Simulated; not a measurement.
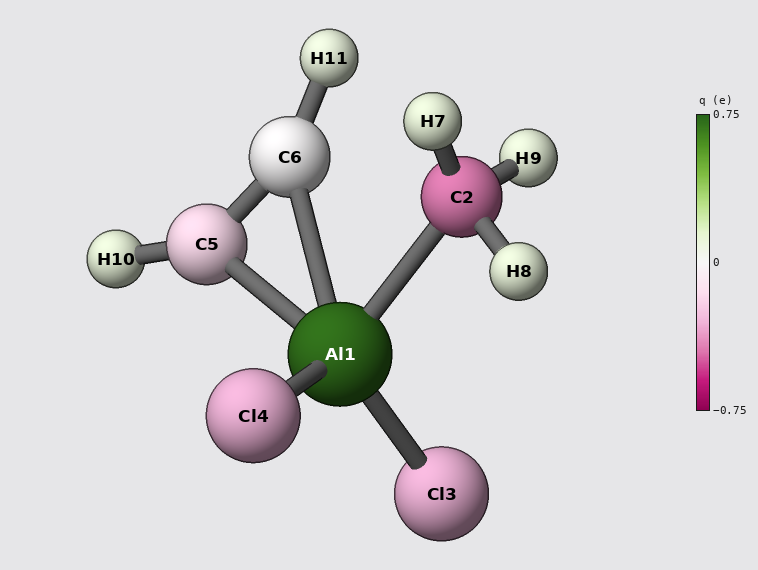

Atoms are coloured by their Mulliken charges. Geometry: start. Level of theory: RKS PBE0-D4/def2-SVP.

**Which atom carries the highest charge (most positive or least negative)?**

Al1 (0.71 e).

**And the lowest?**

C2 (−0.43 e).

List the Mulliken charges.

```
atom  value (e)
 Al1       0.71
  C2      −0.43
 Cl3      −0.30
 Cl4      −0.30
  C5      −0.17
  C6      −0.01
  H7       0.10
  H8       0.10
  H9       0.10
 H10       0.10
 H11       0.09
```

Mulliken values depend strongly on the basis set and can even reverse the polarity of a bond.

A run of the PBE0-D4/def2-SVP calculation behind this (11 atoms in its input) took 39 s of wall time on 8 threads of Intel Xeon Platinum 8488C. The host was shared, so the time is rough. The program was a development build.
